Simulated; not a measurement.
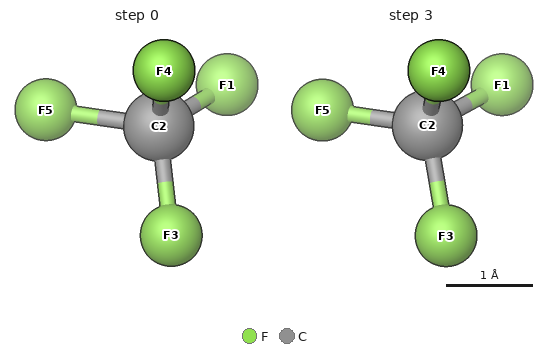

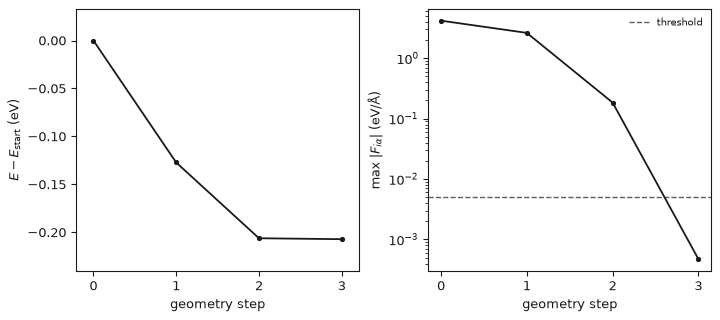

First and last geometry of a relaxation of CF4, with the history of the run. A ball-and-stick model, seen at a tilt.

These are results of RKS PBE0-D4/def2-TZVP, not measurements. Set-up: force threshold 0.005 eV/Å; at most 200 steps.

Question: What do the curves and the structures tell?

Answer: It converged. The atom that moves furthest after the best rigid fit is C2 (0.067 Å). By element the largest moves are C 0.067 Å, F 0.033 Å. Among the contacts that change: C2–F5 1.418 → 1.318 Å, C2–F3 1.292 → 1.318 Å. Among the angles between lasting bonds that change: F1–C2–F5 106.2° → 109.5°, F1–C2–F3 112.5° → 109.5°. The energy falls by 0.207 eV in 3 geometry steps. Largest force component: 4.2 eV/Å at the start, 0.00047 eV/Å at the end. The run took 3.3 s on 4 threads of Intel Xeon 6975P-C, with other jobs on the host.
